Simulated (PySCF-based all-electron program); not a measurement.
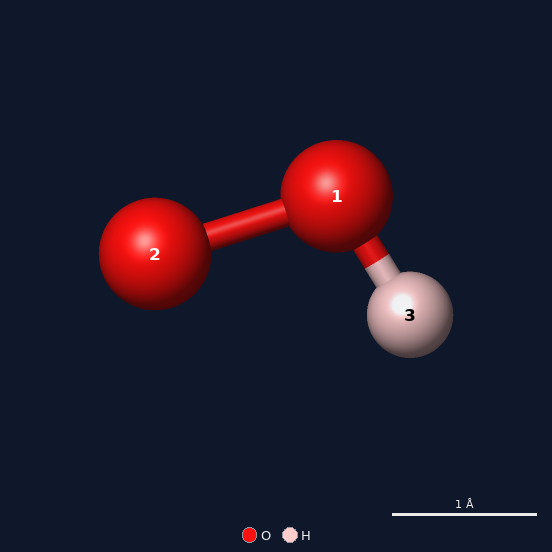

The picture comes from a calculation with PySCF-based all-electron program.

State: neutral, doublet. Geometry: a fixed input geometry, not necessarily a minimum.

Give these bond angles: O2–O1–H3.

| angle | degrees |
| --- | --- |
| O2–O1–H3 | 104.3 |
